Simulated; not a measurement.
# Layer-resolved density of states of Mg/Ag(111)

The density of states of Mg/Ag(111), projected onto the atoms of each layer (PBE, 6 × 6 k-points in the plane). Symbols along the top name the layers, the dashed line is the Fermi level. The brightest or darkest 1 % of values share one colour.

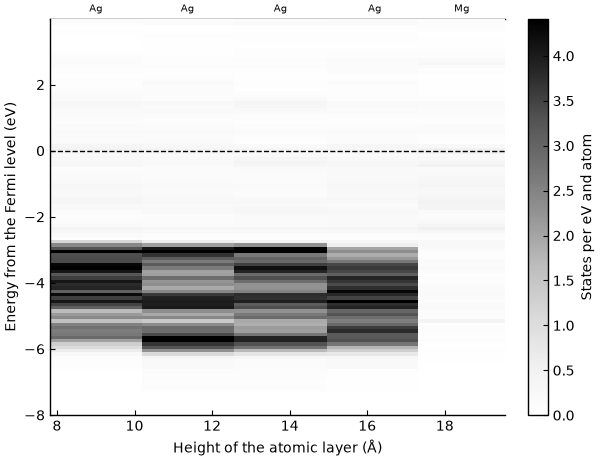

Within 1 eV of the Fermi level the Mg layer at 18.4 Å has the most states, 0.24 per eV and atom, and the Ag layers at 11.4 and 13.8 Å the fewest, 0.20. There is one Mg atom to 14.5 Å² of surface. Mg sits on the upper face alone, in fcc hollows; whether it would rather sit elsewhere isn't told here. The lower face is bare.

Unless a measurement is named, the values are calculated.

Measured cost: 6.4 min on 4 threads of Intel Xeon Platinum 8259CL at 2.50GHz (Skylake/Cascade Lake), shared host (relaxation of atoms and DOS, PBE, MgAg8, 18 atoms, k-mesh 6×6×1, cutoff 420 eV).
